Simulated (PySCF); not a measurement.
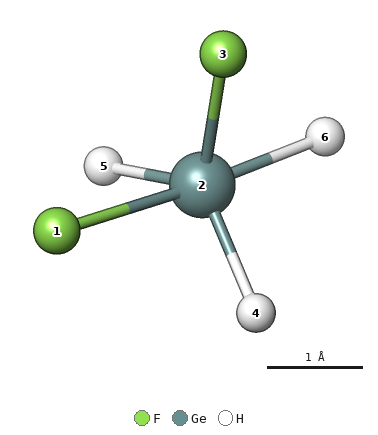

*The input geometry (ball-and-stick view, seen at a tilt; atoms are numbered from 1 in the order of the input). Sticks mark near contacts.*

**Geometry relaxation of GeH$_{3}$F$_{2}$ (charge −1)**

GeH$_{3}$F$_{2}$, charge −1, SMILES [F][GeH3-][F], computed with PBE0-D3(BJ)/ma-def2-SVP geometry optimisation, gas phase (PySCF 2.14.0).

### The input
```
{"job": {"xc": "PBE0", "basis": "ma-def2-SVP", "d3": "d3bj", "grid": 1, "kind": "geom"}, "charge": -1, "multiplicity": 1}
F     -1.120208     1.086906    -0.025997
Ge     0.200338    -0.365122    -0.009539
F      1.427605     0.942746    -0.142105
H     -0.346699    -0.660754     1.381288
H     -0.456093    -0.800010    -1.313482
H      1.396496    -1.463522     0.001391
```

The first line tells a small driver script what to run in PySCF; the rest is the geometry in Å.

Run on 1 CPU thread, shared host.

Run as:
```bash
OMP_NUM_THREADS=1 python <driver script> task.json out
```

### The program's output
```
step   0  E = -2277.71329099  max force = 0.010211
step   1  E = -2277.71471259  max force = 0.006290
step   2  E = -2277.71529984  max force = 0.005135
step   3  E = -2277.71532737  max force = 0.002559
step   4  E = -2277.71540601  max force = 0.001224
step   5  E = -2277.71541002  max force = 0.000790
step   6  E = -2277.71541479  max force = 0.000235
optimisation converged
```

### Trajectory as extended XYZ (Å, eV, eV/Å), 7 frames, from step=0 to step=6
```
6
Properties=species:S:1:pos:R:3:forces:R:3 step=0 energy=-61979.73560
F    -1.1202    1.0869   -0.0260    0.1713  -0.1752   0.0021
Ge    0.2003   -0.3651   -0.0095    0.1108   0.5230  -0.0482
F     1.4276    0.9427   -0.1421    0.2653   0.2258   0.0002
H    -0.3467   -0.6607    1.3813   -0.2756  -0.2413   0.5251
H    -0.4561   -0.8000   -1.3135   -0.3234  -0.3003  -0.4727
H     1.3965   -1.4635    0.0014    0.0515  -0.0320  -0.0064
6
Properties=species:S:1:pos:R:3:forces:R:3 step=1 energy=-61979.77429
F    -1.0062    1.1119   -0.0266   -0.2312   0.1763  -0.0039
Ge    0.1900   -0.3328   -0.0120    0.1732  -0.0668  -0.0204
F     1.4747    0.9990   -0.1337   -0.1715  -0.3234   0.0510
H    -0.4360   -0.7603    1.3857    0.1279   0.0550  -0.2475
H    -0.5405   -0.8834   -1.3124    0.1433   0.0772   0.2280
H     1.4202   -1.3924   -0.0099   -0.0417   0.0818  -0.0073
6
Properties=species:S:1:pos:R:3:forces:R:3 step=2 energy=-61979.79027
F    -1.1207    1.0506   -0.0262    0.1515  -0.0526  -0.0082
Ge    0.2098   -0.3323   -0.0171   -0.2640  -0.0380   0.0282
F     1.4178    1.0326   -0.0820   -0.0506   0.0455  -0.0040
H    -0.3923   -0.7847    1.3648    0.0594   0.0196  -0.0867
H    -0.4857   -0.8836   -1.3191    0.0712   0.0469   0.0753
H     1.4747   -1.3404   -0.0292    0.0324  -0.0214  -0.0046
6
Properties=species:S:1:pos:R:3:forces:R:3 step=3 energy=-61979.79102
F    -1.0857    1.0688   -0.0157   -0.0933   0.0182  -0.0042
Ge    0.1972   -0.3359   -0.0174    0.0649  -0.0202   0.0123
F     1.4061    1.0230   -0.0651    0.1316   0.1014  -0.0058
H    -0.3995   -0.8034    1.3453   -0.0461  -0.0447   0.0965
H    -0.4857   -0.8676   -1.3158   -0.0489  -0.0360  -0.0983
H     1.4686   -1.3443   -0.0393   -0.0082  -0.0187  -0.0005
6
Properties=species:S:1:pos:R:3:forces:R:3 step=4 energy=-61979.79316
F    -1.0998    1.0599   -0.0157   -0.0053   0.0010   0.0000
Ge    0.1988   -0.3349   -0.0168    0.0629   0.0315   0.0012
F     1.4132    1.0316   -0.0646   -0.0240  -0.0195   0.0032
H    -0.3992   -0.8057    1.3509   -0.0107  -0.0136   0.0188
H    -0.4824   -0.8660   -1.3233   -0.0086  -0.0091  -0.0245
H     1.4704   -1.3442   -0.0385   -0.0143   0.0097   0.0013
6
Properties=species:S:1:pos:R:3:forces:R:3 step=5 energy=-61979.79327
F    -1.1241    1.0335   -0.0129    0.0018   0.0118   0.0005
Ge    0.2038   -0.3335   -0.0174   -0.0406  -0.0267   0.0035
F     1.3886    1.0545   -0.0526    0.0100   0.0187  -0.0010
H    -0.3932   -0.8257    1.3467    0.0070  -0.0006  -0.0134
H    -0.4647   -0.8699   -1.3320    0.0124   0.0029   0.0090
H     1.4911   -1.3182   -0.0398    0.0094  -0.0061   0.0014
6
Properties=species:S:1:pos:R:3:forces:R:3 step=6 energy=-61979.79340
F    -1.1264    1.0324   -0.0150    0.0046  -0.0072   0.0032
Ge    0.2031   -0.3343   -0.0174   -0.0090   0.0121   0.0002
F     1.3846    1.0588   -0.0463    0.0004  -0.0048  -0.0002
H    -0.3983   -0.8329    1.3414   -0.0010   0.0007  -0.0038
H    -0.4569   -0.8695   -1.3353    0.0043   0.0002  -0.0003
H     1.4951   -1.3140   -0.0354    0.0007  -0.0009   0.0009
```

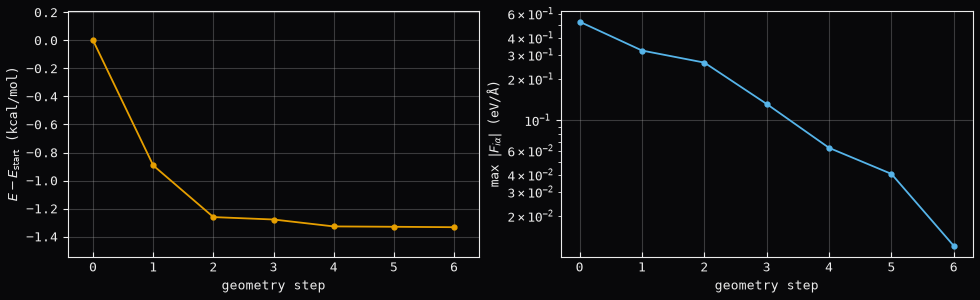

*Progress of the relaxation, step by step (steps are counted from 0).*

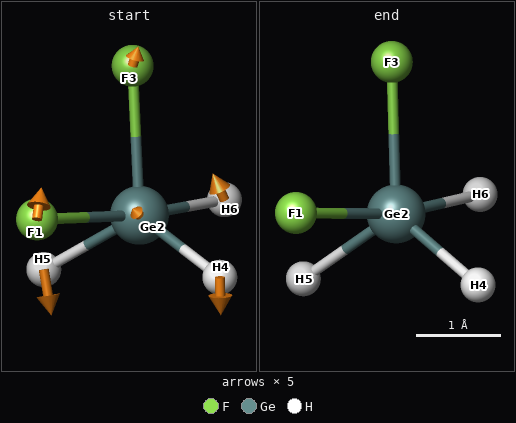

*Before (left) and after (right) the relaxation, at one scale (ball-and-stick view, seen at a tilt). The orange arrows give the displacements, magnified 5 times.*

H5 moves most after the best rigid fit: 0.11 Å. Largest moves by element: H 0.11 Å, F 0.08 Å, Ge 0.03 Å. Among the contacts that change: F1–Ge2 1.963 → 1.907 Å, Ge2–H4 1.524 → 1.567 Å, Ge2–F3 1.798 → 1.827 Å. Among the angles that change: H4–Ge2–H5 124.8° → 117.3°, F3–Ge2–H5 116.0° → 121.3°, F1–Ge2–H6 174.8° → 171.4°. After 6 geometry steps the energy has fallen by 1.33 kcal/mol. The largest force component goes from 0.53 to 0.012 eV/Å. (Atoms are counted from 1 in the order of the input.)

### Results in brief

| quantity | value |
| --- | --- |
| outcome | converged |
| total energy | −2277.715415 hartree |
| point group | Cs |
| wall time | 15 s |
| peak memory | 0.37 GiB |

Hardware: one thread of Arm Neoverse V1. The machine was shared with other jobs.
